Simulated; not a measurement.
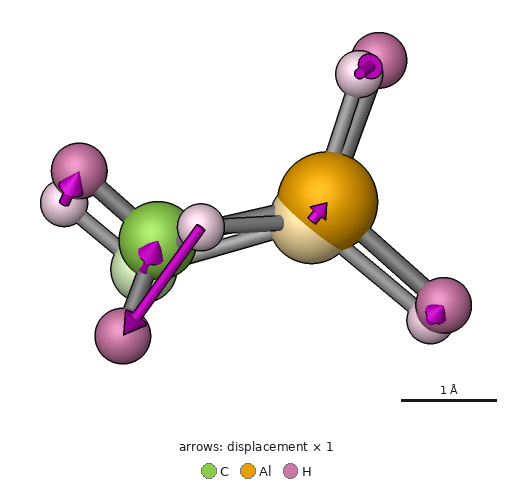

A relaxation of CH$_{4}$Al (charge −1). The starting structure is drawn faded, the final one solid; purple arrows show the displacements, at their true length. The two geometries are superimposed by the best rigid fit.

A ball-and-stick model, seen face on.

All numbers below come from an electronic-structure code, RKS PBE-D4/def2-SVPD.

The input:
```yaml
crystal:
  periodic: [false, false, false]
  atoms:
    - {symbol: C, position_ang: [-0.110336, -1.011914, 0.028661]}
    - {symbol: Al, position_ang: [0.088497, 0.813085, -0.023363]}
    - {symbol: H, position_ang: [0.980227, -0.403580, 0.163572]}
    - {symbol: H, position_ang: [-0.029009, -1.611492, 0.938696]}
    - {symbol: H, position_ang: [-0.033157, 1.707186, -1.381870]}
    - {symbol: H, position_ang: [0.408290, 1.734185, 1.283916]}
basis:
  gaussian: {orbitals: def2-SVPD}
total_charge: -1
hamiltonian: {xc: pbe, dispersion: d4}
relax: {f_tol: 0.03, max_steps: 250}
```

Run as
```bash
dft run in.yaml --threads 2 --pin off --events-out ev --progress --plain --max-ram 4352MiB
```

**Atoms of which element are displaced furthest, and by how much?**

Hydrogen: up to 1.45 Å, against 0.50 Å for carbon.

**What happened in the run?**

After 11 geometry steps the energy has fallen by 185.4 kJ/mol. Largest force component: 2.9 eV/Å at the start, 0.0039 eV/Å at the end. The atom that moves furthest after the best rigid fit is H3 (1.45 Å). By element the largest moves are H 1.45 Å, C 0.50 Å, Al 0.27 Å. Some distances before and after: Al2–H3 1.520 → 2.642 Å, C1–H3 1.256 → 1.109 Å, C1–Al2 1.837 → 1.855 Å, C1–H4 1.093 → 1.109 Å. Bonds break: Al2–H3 (1.52 → 2.64 Å). Among the angles between lasting bonds that change: Al2–C1–H3 55.1° → 124.2°, H3–C1–H4 96.4° → 111.7°.

The run behind this (6 atoms in its input) took 24 s of wall time on 2 threads of Intel Xeon at 2.5 GHz. The host was shared with other jobs. The program was a development build.
